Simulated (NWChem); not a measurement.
## Single-point calculation, with input and output: C$_{2}$H$_{7}$GeNO

The run: single-point calculation of C$_{2}$H$_{7}$GeNO. Method and program: SVWN5/3-21G, RKS (NWChem 7.3.0).

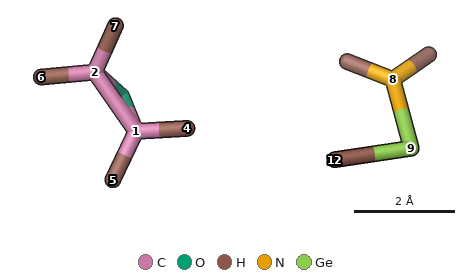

Figure 1. The input geometry (stick view, seen at a tilt; atoms are numbered from 1 in the order of the input). Sticks mark near contacts.

**Key numbers**

```tsv
quantity	value
outcome	converged
total energy	−2271.219322 hartree
hardware	1 thread of Intel Xeon (Sapphire Rapids), 16 GiB of memory available, shared host
wall time	6.3 s
peak memory	0.12 GiB
```

**Input**
```
echo
start c2h7geno
title "C2H7GeNO"
memory stack 880 mb heap 220 mb global 1100 mb
charge 0

geometry noautosym nocenter noautoz
  C       -0.613240      -0.263200      -0.297160
  C        0.641260       0.173900       0.303540
  O       -0.348640       1.110300      -0.079760
  H       -0.627940      -0.575000      -1.338360
  H       -1.387140      -0.693400       0.333440
  H        0.788260       0.064500       1.375040
  H        1.547460       0.182900      -0.296760
  N       -0.796110       0.458960      -5.556350
  Ge      -1.729590      -1.088420      -5.730950
  H       -0.653790       1.085000      -6.332800
  H       -0.368820       0.794200      -4.708180
  H       -1.521340      -1.474270      -4.190550
end

basis spherical bse
  C library 3-21G
  O library 3-21G
  H library 3-21G
  N library 3-21G
  Ge library 3-21G
end

dft
  xc slater vwn_5
  grid fine
  convergence energy 1e-08
  maxiter 100
  mulliken
  print low
end

task dft energy
```

Command:
```bash
nwchem c2h7geno.nw > c2h7geno.out
```

**Log**
```
============================== echo of input deck ==============================
echo
start c2h7geno
title "C2H7GeNO"
memory stack 880 mb heap 220 mb global 1100 mb
charge 0

geometry noautosym nocenter noautoz
  C       -0.613240      -0.263200      -0.297160
  C        0.641260       0.173900       0.303540
  O       -0.348640       1.110300      -0.079760
  H       -0.627940      -0.575000      -1.338360
  H       -1.387140      -0.693400       0.333440
  H        0.788260       0.064500       1.375040
  H        1.547460       0.182900      -0.296760
  N       -0.796110       0.458960      -5.556350
  Ge      -1.729590      -1.088420      -5.730950
  H       -0.653790       1.085000      -6.332800
  H       -0.368820       0.794200      -4.708180
  H       -1.521340      -1.474270      -4.190550
end

basis spherical bse
  C library 3-21G
  O library 3-21G
  H library 3-21G
  N library 3-21G
  Ge library 3-21G
end

dft
  xc slater vwn_5
  grid fine
  convergence energy 1e-08
  maxiter 100
  mulliken
  print low
end

task dft energy
================================================================================

             Northwest Computational Chemistry Package (NWChem) 7.3.0
             --------------------------------------------------------

           Job information
           ---------------

    nwchem branch   = 7.3.0
    use scalapack   = T
    input           = c2h7geno.nw
    prefix          = c2h7geno.
    data base       = ./c2h7geno.db
    status          = startup
    nproc           =        1

           Memory information
           ------------------

    heap     =     28835834 doubles =      220.0 Mbytes
    stack    =    115343359 doubles =      880.0 Mbytes
    global   =    144179200 doubles =     1100.0 Mbytes (distinct from heap & stack)
    total    =    288358393 doubles =     2200.0 Mbytes
    verify   = yes
    hardfail = no

           Directory information
           ---------------------

  0 permanent = .
  0 scratch   = .

                                NWChem Input Module
                                -------------------

                                     C2H7GeNO
                                     --------

 Scaling coordinates for geometry "geometry" by  1.889725989
 (inverse scale =  0.529177249)

                             Geometry "geometry" -> ""
                             -------------------------

 Output coordinates in angstroms (scale by  1.889725989 to convert to a.u.)

  No.       Tag          Charge          X              Y              Z
 ---- ---------------- ---------- -------------- -------------- --------------
    1 C                    6.0000    -0.61324000    -0.26320000    -0.29716000
    2 C                    6.0000     0.64126000     0.17390000     0.30354000
    3 O                    8.0000    -0.34864000     1.11030000    -0.07976000
    4 H                    1.0000    -0.62794000    -0.57500000    -1.33836000
    5 H                    1.0000    -1.38714000    -0.69340000     0.33344000
    6 H                    1.0000     0.78826000     0.06450000     1.37504000
    7 H                    1.0000     1.54746000     0.18290000    -0.29676000
    8 N                    7.0000    -0.79611000     0.45896000    -5.55635000
    9 Ge                  32.0000    -1.72959000    -1.08842000    -5.73095000
   10 H                    1.0000    -0.65379000     1.08500000    -6.33280000
   11 H                    1.0000    -0.36882000     0.79420000    -4.70818000
   12 H                    1.0000    -1.52134000    -1.47427000    -4.19055000

      Atomic Mass
      -----------

      C                 12.000000
      O                 15.994910
      H                  1.007825
      N                 14.003070
      Ge                73.921900

 Effective nuclear repulsion energy (a.u.)     264.3354929788

            Nuclear Dipole moment (a.u.)
            ----------------------------
        X                 Y               Z
 ---------------- ---------------- ----------------
  -124.2758643239   -45.1383540112  -449.8357033489

            XYZ format geometry
            -------------------
    12
 geometry
 C                    -0.61324000    -0.26320000    -0.29716000
 C                     0.64126000     0.17390000     0.30354000
 O                    -0.34864000     1.11030000    -0.07976000
 H                    -0.62794000    -0.57500000    -1.33836000
 H                    -1.38714000    -0.69340000     0.33344000
 H                     0.78826000     0.06450000     1.37504000
 H                     1.54746000     0.18290000    -0.29676000
 N                    -0.79611000     0.45896000    -5.55635000
 Ge                   -1.72959000    -1.08842000    -5.73095000
 H                    -0.65379000     1.08500000    -6.33280000
 H                    -0.36882000     0.79420000    -4.70818000
 H                    -1.52134000    -1.47427000    -4.19055000

 ==============================================================================
                                internuclear distances
 ------------------------------------------------------------------------------
       center one      |      center two      | atomic units |  angstroms
 ------------------------------------------------------------------------------
    2 C                |   1 C                |     2.75516  |     1.45797
    3 O                |   1 C                |     2.67500  |     1.41555
    3 O                |   2 C                |     2.67492  |     1.41551
    4 H                |   1 C                |     2.05410  |     1.08698
    5 H                |   1 C                |     2.05420  |     1.08704
    6 H                |   2 C                |     2.05424  |     1.08706
    7 H                |   2 C                |     2.05419  |     1.08703
    9 Ge               |   8 N                |     3.43091  |     1.81556
   10 H                |   8 N                |     1.90390  |     1.00750
   11 H                |   8 N                |     1.90324  |     1.00715
   12 H                |   9 Ge               |     3.02656  |     1.60159
 ------------------------------------------------------------------------------
                         number of included internuclear distances:         11
 ==============================================================================

 ==============================================================================
                                 internuclear angles
 ------------------------------------------------------------------------------
        center 1       |       center 2       |       center 3       |  degrees
 ------------------------------------------------------------------------------
    1 C                |   3 O                |   2 C                |    61.99
    2 C                |   1 C                |   4 H                |   119.49
    2 C                |   1 C                |   5 H                |   119.49
    3 O                |   1 C                |   4 H                |   115.34
    3 O                |   1 C                |   5 H                |   115.34
    4 H                |   1 C                |   5 H                |   115.63
    2 C                |   3 O                |   1 C                |    61.99
    1 C                |   2 C                |   6 H                |   119.49
    1 C                |   2 C                |   7 H                |   119.49
    3 O                |   2 C                |   6 H                |   115.34
    3 O                |   2 C                |   7 H                |   115.34
    6 H                |   2 C                |   7 H                |   115.62
    1 C                |   3 O                |   2 C                |    61.99
    9 Ge               |   8 N                |  10 H                |   121.88
    9 Ge               |   8 N                |  11 H                |   125.65
   10 H                |   8 N                |  11 H                |   112.47
    8 N                |   9 Ge               |  12 H                |    92.64
 ------------------------------------------------------------------------------
                            number of included internuclear angles:         17
 ==============================================================================

                      Basis "ao basis" -> "" (spherical)
                      -----
  [basis functions not shown]

 Summary of "ao basis" -> "" (spherical)
 ------------------------------------------------------------------------------
       Tag                 Description            Shells   Functions and Types
 ---------------- ------------------------------  ------  ---------------------
 C                           3-21G                   5        9   3s2p
 O                           3-21G                   5        9   3s2p
 H                           3-21G                   2        2   2s
 N                           3-21G                   5        9   3s2p
 Ge                          3-21G                  10       22   5s4p1d

                                 NWChem DFT Module
                                 -----------------

                                     C2H7GeNO

  Caching 1-el integrals
   Time after variat. SCF:      0.2

     ---------------------------------------------
      Total Density - Mulliken Population Analysis
     ---------------------------------------------

    Atom       Charge   Shell Charges
 -----------   ------   -------------------------------------------------------
    1 C    6     6.08   1.99  0.41  1.43  1.01  1.24
    2 C    6     6.08   1.99  0.41  1.43  1.01  1.24
    3 O    8     8.74   1.99  0.44  2.17  1.50  2.65
    4 H    1     0.78   0.43  0.34
    5 H    1     0.78   0.43  0.34
    6 H    1     0.78   0.43  0.34
    7 H    1     0.78   0.43  0.34
    8 N    7     8.22   1.99  0.40  1.94  1.29  2.60
    9 Ge  32    31.31   2.00  2.00  5.99  2.00  5.95  0.89  0.90  0.90  0.71  9.98
   10 H    1     0.60   0.37  0.23
   11 H    1     0.61   0.37  0.23
   12 H    1     1.25   0.41  0.84
   Time prior to 1st pass:      0.2

           Memory utilization after 1st SCF pass:
           Heap Space remaining (MW):        0.00                1683
          Stack Space remaining (MW):      115.34           115342644

   convergence    iter        energy       DeltaE   RMS-Dens  Diis-err    time
 ---------------- ----- ----------------- --------- --------- ---------  ------
 d= 0,ls=0.0,diis     1  -2271.1013047353 -2.54D+03  2.67D-02  1.29D+00     0.9
 d= 0,ls=0.0,diis     2  -2270.7043630298  3.97D-01  2.19D-02  4.03D+00     1.3
 d= 0,ls=0.0,diis     3  -2271.1571320870 -4.53D-01  7.96D-03  5.00D-01     1.7
 d= 0,ls=0.0,diis     4  -2271.2015605154 -4.44D-02  3.88D-03  1.62D-01     2.0
 d= 0,ls=0.0,diis     5  -2271.2172540673 -1.57D-02  1.53D-03  1.69D-02     2.4
  Resetting Diis
 d= 0,ls=0.0,diis     6  -2271.2191745801 -1.92D-03  4.48D-04  1.10D-03     2.9
 d= 0,ls=0.0,diis     7  -2271.2193104560 -1.36D-04  3.33D-04  6.68D-05     3.3
 d= 0,ls=0.0,diis     8  -2271.2192264590  8.40D-05  2.15D-04  6.97D-04     3.7
 d= 0,ls=0.0,diis     9  -2271.2193213007 -9.48D-05  2.81D-05  4.43D-06     4.2
 d= 0,ls=0.0,diis    10  -2271.2193219157 -6.15D-07  9.17D-06  7.89D-07     4.6
 d= 0,ls=0.0,diis    11  -2271.2193220202 -1.05D-07  1.56D-06  2.53D-08     5.0
 d= 0,ls=0.0,diis    12  -2271.2193220231 -2.87D-09  3.76D-07  5.61D-10     5.4

         Total DFT energy =    -2271.219322023072
      One electron energy =    -3694.475775119638
           Coulomb energy =     1261.870952013135
    Exchange-Corr. energy =     -102.949991895412
 Nuclear repulsion energy =      264.335492978843

 Numeric. integr. density =       66.000001419393

     Total iterative time =      5.3s

     ---------------------------------------------
      Total Density - Mulliken Population Analysis
     ---------------------------------------------

    Atom       Charge   Shell Charges
 -----------   ------   -------------------------------------------------------
    1 C    6     6.24   1.98  0.39  1.70  0.99  1.18
    2 C    6     6.24   1.98  0.39  1.70  0.99  1.18
    3 O    8     8.42   1.98  0.43  2.09  1.58  2.34
    4 H    1     0.78   0.45  0.32
    5 H    1     0.77   0.45  0.32
    6 H    1     0.77   0.45  0.32
    7 H    1     0.78   0.46  0.32
    8 N    7     7.81   1.98  0.38  1.87  1.29  2.30
    9 Ge  32    31.68   2.00  2.00  5.99  2.00  5.93  1.01  1.20  0.83  0.77  9.96
   10 H    1     0.68   0.44  0.24
   11 H    1     0.68   0.44  0.24
   12 H    1     1.15   0.39  0.75

     -------------------------------------------
      Total Density - Lowdin Population Analysis
     -------------------------------------------

    Atom       Charge   Shell Charges
 -----------   ------   -------------------------------------------------------
    1 C    6     6.08   1.97  0.42  1.60  0.57  1.52
    2 C    6     6.09   1.97  0.42  1.60  0.57  1.52
    3 O    8     8.22   1.98  0.60  2.06  1.07  2.51
    4 H    1     0.90   0.46  0.44
    5 H    1     0.90   0.46  0.44
    6 H    1     0.90   0.46  0.44
    7 H    1     0.90   0.46  0.44
    8 N    7     7.43   1.98  0.49  1.82  0.82  2.34
    9 Ge  32    31.87   2.00  2.00  5.99  1.99  5.81  0.93  1.31  0.81  1.06  9.96
   10 H    1     0.80   0.44  0.36
   11 H    1     0.80   0.44  0.36
   12 H    1     1.10   0.42  0.67

 Task  times  cpu:        5.4s     wall:        5.4s
 Total times  cpu:        5.5s     wall:        5.5s
```
